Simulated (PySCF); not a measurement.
**SrO (SMILES [O][Sr]): levels of theory compared**

We compute a comparison of 6 runs (HF/3-21G, BHLYP/def2-TZVPP, BLYP/def2-TZVPP, M06-2X/def2-TZVPP, wB97X/def2-TZVPP, SCS-MP2/def2-TZVPP) of SrO. 

The calculation is run with PySCF 2.14.0.

3 further runs of the same task are left out: 3 set aside as unsound or not needed.

### Step 1. The system as given

The species is SrO (2 atoms), meant as a singlet with charge 0. SMILES: `[O][Sr]`. The O1–Sr2 distance was set to 2.199 Å, away from the relaxed value.

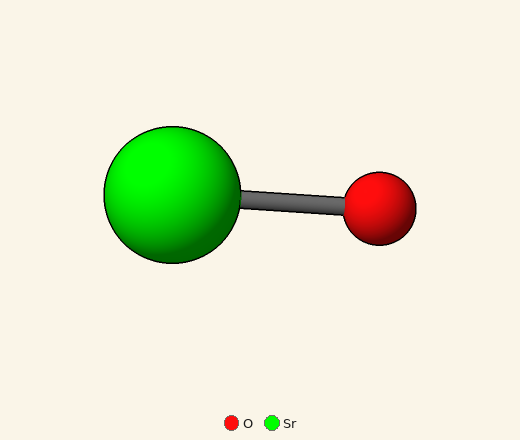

The structure, seen from a chosen angle (oxygen red, strontium green).

### Step 2. A single-point energy at HF/3-21G (run 1)

job.py

```python
from pyscf import gto, scf

system = gto.M(
    atom='O 0.000000 0.000000 -0.241340; Sr -0.000000 -0.000000 1.957660',
    verbose=3,
    max_memory=1860,
    basis='3-21g',
    spin=0,
)

mf = scf.RHF(system)
mf.conv_tol = 1e-10
mf.kernel()
if not mf.converged:
    mf = mf.newton().run(mf.mo_coeff, mf.mo_occ)

e_final = mf.e_tot
print(f'total energy: {e_final:.8f} hartree')
```

On the command line:

```bash
$ OMP_NUM_THREADS=1 python job.py
```

Output:

```text
SCF not converged.
SCF energy = -3191.31652342088
converged SCF energy = -3191.36432172882
total energy: -3191.36432173 hartree
```

It took 1.1 s on 1 thread of Arm Neoverse V1, shared host; peak memory 0.12 GiB.

### Step 3. The energy at BHLYP/def2-TZVPP (core potential) (run 2)

job.py

```python
from pyscf import gto, dft

mol = gto.M(
    atom='''
O    0.000000   0.000000  -0.241340
Sr   0.000000   0.000000   1.957660
''',
    verbose=3,
    spin=0,
    max_memory=1860,
    ecp={'Sr': 'def2-svp'},
    basis='def2-tzvpp',
)

mf = dft.RKS(mol)
mf.xc = 'bhandhlyp'
mf.conv_tol = 1e-10
mf.grids.level = 5
mf.kernel()
if not mf.converged:
    mf = mf.newton().run(mf.mo_coeff, mf.mo_occ)

energy = mf.e_tot
print('E = %.10f Eh' % energy)
```

On the command line:

```bash
$ OMP_NUM_THREADS=1 python job.py
```

Output:

```text
converged SCF energy = -105.798208151504
E = -105.7982081515 Eh
```

Wall time 6 s (1 thread of Arm Neoverse V1, shared host); peak memory 0.33 GiB.

Runs 3 to 4 aren't shown in full; the table further down has their settings and results.

### Step 4. The energy at wB97X/def2-TZVPP (core potential) (run 5)

input.py

```python
from pyscf import gto, dft

mol = gto.M(
    atom='O 0.000000 0.000000 -0.241340; Sr -0.000000 -0.000000 1.957660',
    ecp={'Sr': 'def2-svp'},
    spin=0,
    verbose=3,
    charge=0,
    max_memory=1860,
    basis='def2-tzvpp',
)

mf = dft.RKS(mol)
mf.xc = 'wb97x'
mf.conv_tol = 1e-10
mf.grids.level = 5
mf.kernel()
if not mf.converged:
    mf = mf.newton().run(mf.mo_coeff, mf.mo_occ)

e_tot = mf.e_tot
print('Final energy', e_tot)
```

On the command line:

```bash
$ OMP_NUM_THREADS=1 python input.py
```

Output:

```text
converged SCF energy = -105.886413441803
Final energy -105.88641344180252
```

Wall time 9 s (1 thread of Arm Neoverse V1, shared host); peak memory 0.33 GiB.

### Step 5. The energy at SCS-MP2/def2-TZVPP (core potential) (run 6)

start.xyz

```xyz
2
OSr
O      0.000000     0.000000    -0.241340
Sr     0.000000     0.000000     1.957660
```

job.py

```python
from pyscf import gto, scf, mp

molecule = gto.M(
    atom='start.xyz',
    max_memory=1860,
    ecp={'Sr': 'def2-svp'},
    charge=0,
    verbose=3,
    basis='def2-tzvpp',
)

mf = scf.RHF(molecule)
mf.conv_tol = 1e-10
mf.kernel()
if not mf.converged:
    mf = mf.newton().run(mf.mo_coeff, mf.mo_occ)

pt = mp.MP2(mf, frozen=1).run()
etot = mf.e_tot + 1.2 * pt.e_corr_os + pt.e_corr_ss / 3
print('E(%s) = %.9f' % ('SCS-MP2', etot))
```

On the command line:

```bash
$ OMP_NUM_THREADS=1 python job.py
```

Output:

```text
converged SCF energy = -105.15084769191
E(RMP2) = -105.650950677825  E_corr = -0.500102985914738
E(SCS-RMP2) = -105.631122597743  E_corr = -0.480274905833497
E(SCS-MP2) = -105.631122598
```

Run time: 1.5 s. Hardware: 1 thread of Arm Neoverse V1, shared host; peak memory 0.15 GiB.

### Step 6. All runs side by side

| run | level | core potential | integration grid | energy (Eh) | dipole moment (D) of the reference | HOMO energy (eV) | LUMO energy (eV) | wall time |
| --- | --- | --- | --- | --- | --- | --- | --- | --- |
| 1 | HF/3-21G | – | – | -3191.364322 | 2.48 | -4.98 | 0.05 | 1.1 s |
| 2 | BHLYP/def2-TZVPP (core potential) | def2-svp | 5 | -105.798208 | 11.33 | -5.33 | -1.87 | 6 s |
| 3 | BLYP/def2-TZVPP (core potential) | def2-svp | 5 | -105.897484 | 8.60 | -3.46 | -2.79 | 9.3 s |
| 4 | M06-2X/def2-TZVPP (core potential) | def2-svp | 5 | -105.800527 | 11.22 | -5.54 | -1.82 | 12 s |
| 5 | wB97X/def2-TZVPP (core potential) | def2-svp | 5 | -105.886413 | 11.77 | -6.32 | -0.71 | 9 s |
| 6 | SCS-MP2/def2-TZVPP (core potential) | def2-svp | – | -105.631123 | 13.54 | -6.60 | -0.81 | 1.5 s |

### Step 7. Summary of results

| quantity | value |
| --- | --- |
| run 6: total energy | -105.63112 Eh |
| run 6: dipole moment (Hartree–Fock density) | 13.54 D |
| run 6: HOMO energy (Hartree–Fock orbitals) | -6.60 eV |
| run 6: LUMO energy (Hartree–Fock orbitals) | -0.81 eV |
| run 6: HOMO–LUMO gap (Hartree–Fock orbitals) | 5.79 eV |
| run 6: correlation energy (1 core orbital frozen) | -480.3 mEh |

In words: Over runs 1, 2, 3, 4, 5 the dipole moment (its size) runs from 2.48 D (HF/3-21G) to 11.77 D (wB97X/def2-TZVPP). The two ends differ in method and basis and core potential. So wide a spread suggests that the runs ended on unlike SCF solutions, not only an effect of the method. Over runs 1, 2, 3, 4, 5 the HOMO–LUMO gap runs from 0.67 eV (BLYP/def2-TZVPP) to 5.61 eV (wB97X/def2-TZVPP). Totals of different functionals can't be ranked against each other. Some runs of one species differ in core potentials or relativity; totals across that change don't compare. In run 1 relativity is left out where basis or elements ask for it. All runs together took 39 s, the longest 12 s.
